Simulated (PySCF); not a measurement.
# C7H10O: runs on many settings, part 2 of 2

PySCF 2.14.0. Atoms count from 0.

## 5. Shielding tensors: PBE0/def2-SVPD

Job settings and geometry (Å):

```
{"job": {"kind": "nmr", "xc": "PBE0", "basis": "def2-SVPD", "pop": false, "scf": {"guess": "sap"}}, "charge": 0, "multiplicity": 1}
C      2.412379     0.288300     0.291297
O      1.799588    -0.971467     0.394066
C      0.904486    -1.248976    -0.669280
C     -0.319401    -0.389926    -0.641063
C     -0.747779     0.491316    -1.560736
C     -1.961768     1.124464    -1.094009
C     -2.274971     0.642247     0.115926
C     -1.261647    -0.373486     0.524236
H      1.674556     1.099041     0.296734
H      3.007830     0.363590    -0.627617
H      3.066063     0.384758     1.155998
H      0.635560    -2.302090    -0.536142
H      1.418933    -1.132882    -1.635656
H     -0.283462     0.706682    -2.507099
H     -2.500298     1.868609    -1.653377
H     -3.114107     0.911693     0.730451
H     -1.714094    -1.353281     0.689483
H     -0.750627    -0.102274     1.450371
```

With the program's defaults for keys left out, this is: GIAO PBE0/def2-SVPD NMR shielding, non-relativistic, gas phase.

Output:

```text
final grid: 143384 points
cycle   1  E = -331.2829829504  dE =  1.292e+01  |g| = 6.286e+00  |ddm| = 5.505e+02
cycle   2  E = -288.9218353399  dE =  4.236e+01  |g| = 1.378e+01  |ddm| = 6.907e+02
cycle   3  E = -343.2082652181  dE = -5.429e+01  |g| = 3.825e+00  |ddm| = 4.267e+02
cycle   4  E = -346.1660432247  dE = -2.958e+00  |g| = 2.015e+00  |ddm| = 1.388e+01
cycle   5  E = -347.1752531324  dE = -1.009e+00  |g| = 6.626e-01  |ddm| = 7.908e+00
cycle   6  E = -347.2234222626  dE = -4.817e-02  |g| = 5.170e-01  |ddm| = 2.911e+00
cycle   7  E = -347.2898545144  dE = -6.643e-02  |g| = 8.238e-02  |ddm| = 1.245e+00
cycle   8  E = -347.2912233391  dE = -1.369e-03  |g| = 3.969e-02  |ddm| = 2.540e-01
cycle   9  E = -347.2916124106  dE = -3.891e-04  |g| = 8.078e-03  |ddm| = 9.691e-02
cycle  10  E = -347.2916263186  dE = -1.391e-05  |g| = 3.751e-03  |ddm| = 2.388e-02
cycle  11  E = -347.2916295207  dE = -3.202e-06  |g| = 4.049e-04  |ddm| = 7.478e-03
cycle  12  E = -347.2916295544  dE = -3.374e-08  |g| = 3.254e-04  |ddm| = 1.653e-03
cycle  13  E = -347.2916295778  dE = -2.345e-08  |g| = 1.109e-04  |ddm| = 8.044e-04
cycle  14  E = -347.2916295808  dE = -2.931e-09  |g| = 3.754e-05  |ddm| = 3.137e-04
cycle  15  E = -347.2916295811  dE = -3.287e-10  |g| = 8.761e-06  |ddm| = 9.951e-05
converged SCF energy = -347.2916295811

GIAO shielding tensors (ppm)
atom      isotropic    diamagn.    paramagn.     s11        s22        s33       span
  0 C      140.706     247.460    -106.755    108.722    124.012    189.383     80.661
  1 O      310.285     374.643     -64.358    263.769    314.020    353.065     89.296
  2 C      125.706     258.693    -132.987     98.577    113.346    165.195     66.618
  3 C       46.738     262.883    -216.145    -39.681     26.818    153.077    192.759
  4 C       62.241     286.554    -224.313    -28.524     66.539    148.708    177.232
  5 C       64.087     274.555    -210.468    -30.463     67.639    155.085    185.548
  6 C       60.656     243.191    -182.534    -39.137     57.042    164.063    203.200
  7 C      151.305     267.333    -116.028    137.496    150.748    165.670     28.174
  8 H       28.488      37.186      -8.698     24.256     28.508     32.700      8.444
  9 H       28.920      27.042       1.877     25.435     26.300     35.023      9.588
 10 H       28.316      29.340      -1.025     24.516     26.091     34.340      9.824
 11 H       27.095      31.166      -4.071     23.717     26.369     31.198      7.481
 12 H       27.765      29.278      -1.513     23.024     28.400     31.872      8.849
 13 H       25.106      40.074     -14.968     22.964     24.004     28.350      5.386
 14 H       25.140      26.761      -1.621     23.675     24.301     27.445      3.771
 15 H       25.131      30.269      -5.139     24.150     24.641     26.601      2.451
 16 H       28.974      26.818       2.156     23.926     27.901     35.095     11.170
 17 H       28.491      33.738      -5.247     23.192     28.983     33.298     10.107
```

It took 44 s on 1 thread of Arm Neoverse V1, shared host; peak memory 0.94 GiB.

This run: δ C3 147.4, C6 133.5, C4 131.9, C5 130.1, H13 6.77, H15 6.75 ppm.

## 6. NMR shieldings: B97-2/pcSseg-1 in chloroform

Same as in step 5 but for these lines:

```diff
@@ -1,2 +1,2 @@
-{"job": {"kind": "nmr", "xc": "PBE0", "basis": "def2-SVPD", "pop": false, "scf": {"guess": "sap"}}, "charge": 0, "multiplicity": 1}
+{"job": {"kind": "nmr", "xc": "B97-2", "basis": "pcSseg-1", "solvent": "chloroform", "pop": false, "scf": {"level_shift": 0.1}}, "charge": 0, "multiplicity": 1}
 C      2.412379     0.288300     0.291297
```

Level: GIAO B97-2/pcSseg-1 NMR shielding, non-relativistic, IEF-PCM chloroform.

Output:

```text
final grid: 143384 points
cycle   1  E = -347.7020548140  dE =  1.159e+00  |g| = 5.916e-01  |ddm| = 3.817e+00
cycle   2  E = -347.6874737872  dE =  1.458e-02  |g| = 6.999e-01  |ddm| = 1.000e+00
cycle   3  E = -347.7723398902  dE = -8.487e-02  |g| = 6.789e-02  |ddm| = 4.514e-01
cycle   4  E = -347.7734449139  dE = -1.105e-03  |g| = 2.472e-02  |ddm| = 9.653e-02
cycle   5  E = -347.7735868040  dE = -1.419e-04  |g| = 4.146e-03  |ddm| = 2.561e-02
cycle   6  E = -347.7735902038  dE = -3.400e-06  |g| = 1.537e-03  |ddm| = 4.598e-03
cycle   7  E = -347.7735907056  dE = -5.018e-07  |g| = 4.158e-04  |ddm| = 1.327e-03
cycle   8  E = -347.7735907435  dE = -3.792e-08  |g| = 1.392e-04  |ddm| = 4.694e-04
cycle   9  E = -347.7735907489  dE = -5.363e-09  |g| = 3.239e-05  |ddm| = 1.509e-04
cycle  10  E = -347.7735907493  dE = -3.968e-10  |g| = 9.386e-06  |ddm| = 4.912e-05
level shift removed, Fock matrix diagonalised once more
converged SCF energy = -347.7735907493

GIAO shielding tensors (ppm)
atom      isotropic    diamagn.    paramagn.     s11        s22        s33       span
  0 C      128.991     246.004    -117.012     95.781    111.101    180.092     84.311
  1 O      302.162     396.596     -94.435    253.477    306.728    346.280     92.804
  2 C      113.838     240.667    -126.828     86.463    100.295    154.757     68.295
  3 C       32.904     262.917    -230.012    -58.549     15.248    142.014    200.563
  4 C       48.822     251.383    -202.562    -48.344     55.518    139.290    187.634
  5 C       50.704     254.498    -203.794    -49.968     56.384    145.695    195.662
  6 C       45.286     255.801    -210.515    -60.015     43.434    152.438    212.453
  7 C      141.039     247.457    -106.418    126.984    141.904    154.229     27.246
  8 H       28.568      31.645      -3.077     24.312     28.664     32.727      8.415
  9 H       28.823      29.228      -0.406     25.387     26.071     35.010      9.623
 10 H       28.187      28.783      -0.597     24.265     25.806     34.490     10.224
 11 H       26.990      28.783      -1.793     23.375     26.339     31.256      7.881
 12 H       27.629      30.419      -2.790     22.881     28.178     31.827      8.946
 13 H       25.054      33.430      -8.376     23.140     23.921     28.102      4.962
 14 H       25.098      30.815      -5.717     23.657     24.313     27.324      3.667
 15 H       24.951      30.795      -5.844     23.824     25.072     25.957      2.133
 16 H       28.798      29.170      -0.373     23.845     27.582     34.966     11.120
 17 H       28.432      30.694      -2.262     23.159     28.818     33.321     10.162
```

Wall time 26 s (1 thread of Arm Neoverse V1, shared host); peak memory 1 GiB.

This run: δ C3 153.9, C6 141.5, C4 138.0, C5 136.1, H15 6.85, H13 6.75 ppm.

## 7. Side by side: NMR shifts

Shifts (ppm) of some atoms, chosen among heavy atoms and hydrogens apart, with basis size and wall time:

| run | C3 | C6 | C4 | C5 | C2 | H15 | H14 | functions | time |
| --- | --- | --- | --- | --- | --- | --- | --- | --- | --- |
| OPBE/def2-SVP | 141.5 | 130.5 | 128.9 | 126.7 | 69.4 | 6.52 | 6.45 | 162 | 31 s |
| PBE0/def2-SVPD | 147.4 | 133.5 | 131.9 | 130.1 | 68.4 | 6.75 | 6.74 | 243 | 44 s |
| B97-2/pcSseg-1 in chloroform | 153.9 | 141.5 | 138.0 | 136.1 | 73.0 | 6.85 | 6.71 | 186 | 26 s |

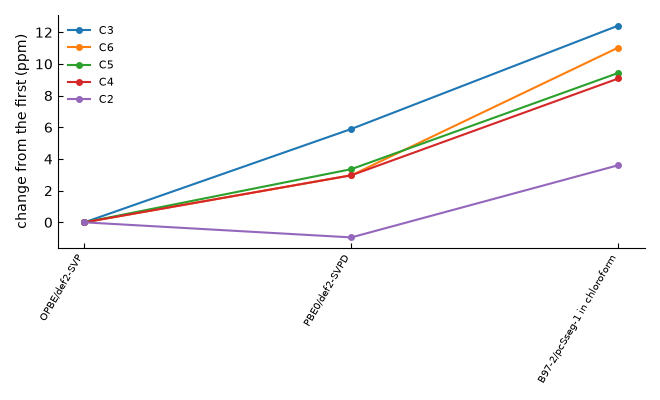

How five of the tabulated atoms move from run to run.

## 8. Outcome

What follows sums up all 2 parts.

| quantity | value |
| --- | --- |
| largest coupling of the table (X3LYP/6-31++G**) | 1J(C,H) C6–H15, 176.9 Hz |
| 13C shifts against TMS (OPBE/def2-SVP) | 141.5, 130.5, 128.9, 126.7, 69.4, 54.6, 42.7 ppm |
| 1H shifts against TMS (OPBE/def2-SVP, means over atoms taken as alike) | 6.52, 6.49, 6.45, 4.32, 3.08, 3.02 ppm |
| 17O shifts against H2O (OPBE/def2-SVP) | 42.0 ppm |
| range of the shift of C3 | 141.5 to 153.9 ppm |
| property runs in this session | 5, of which 1 failed and 0 gave unsound results |

What this shows: Single values in the summary come from the first run of each kind that ended normally (OPBE/def2-SVP; X3LYP/6-31++G**), which need not be the best level. In the run at X3LYP/6-31++G**, the largest coupling of the table is C6–H15, 176.9 Hz, of which the Fermi-contact term gives 176.0 Hz. Couplings across rotatable bonds belong to this one conformer; where others are populated, the observed values are averages. At OPBE/def2-SVP: The largest span, 187 ppm, is at C6, where the paramagnetic term is -188 ppm. Among the atoms with a shift in every run: In ppm, C3 moves most: its shift spreads over 12.4 ppm, from 141.5 (OPBE/def2-SVP) to 153.9 (B97-2/pcSseg-1 in chloroform). Couplings from bases without tight functions are rough.
